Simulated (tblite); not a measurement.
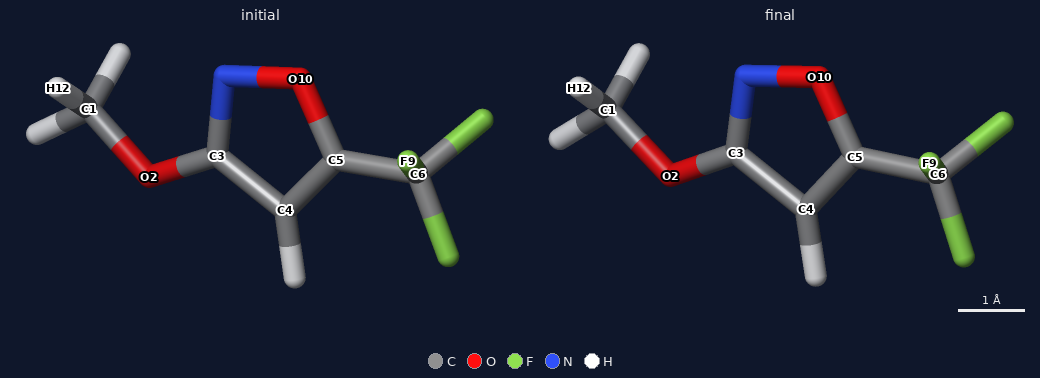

The structure of C5H4F3NO2 before (left) and after (right) a relaxation, at one scale.

A stick model, seen at a tilt.

Level of theory: GFN2-xTB geometry optimisation, gas phase (tblite). 

Q: What changed between the two?

A: The energy falls by 4.60 kcal/mol in 36 geometry steps. An H atom moves most after the best rigid fit: 0.088 Å. Largest moves by element: H 0.088 Å, F 0.083 Å, C 0.049 Å, O 0.037 Å, N 0.022 Å. Among the contacts that change: C–O 1.362 → 1.320 Å, C–C 1.389 → 1.430 Å, N–O 1.388 → 1.352 Å, C–C 1.466 → 1.496 Å. Bond angles that change, for instance: H–C–H 106.3° → 110.6°, C–C–C 134.5° → 130.8°, O–C–N 121.1° → 124.6°. The run took 0.18 s on 1 thread of Arm Neoverse V2, with other jobs on the host.
